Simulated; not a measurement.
# Layer-resolved density of states of La/Pt(100)

The density of states of La/Pt(100), projected onto the atoms of each layer (PBEsol, 6 × 6 k-points in the plane). Symbols along the top name the layers, the dashed line is the Fermi level. The brightest or darkest 1 % of values share one colour.

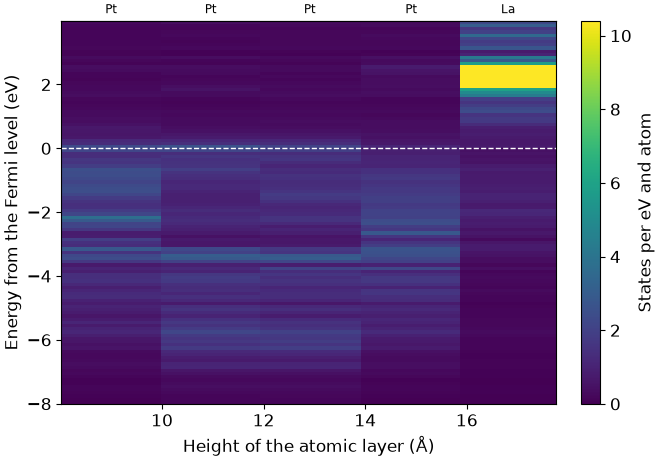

Within 1 eV of the Fermi level the Pt layer at 9.0 Å has the most states, 1.40 per eV and atom, and several layers, among them the La one at 16.8 Å, the fewest, 0.82. There is one La atom to 30.7 Å² of surface. La sits on the upper face alone, in hollows; whether it would rather sit elsewhere isn't told here. The lower face is bare. Spin–orbit coupling is left out.

Values given without a source come from calculations.

The run (relaxation of atoms and DOS, PBEsol, LaPt16, 17 atoms, k-mesh 6×6×1, cutoff 420 eV) took 7.2 min on 4 threads of Arm Neoverse V2, shared host.
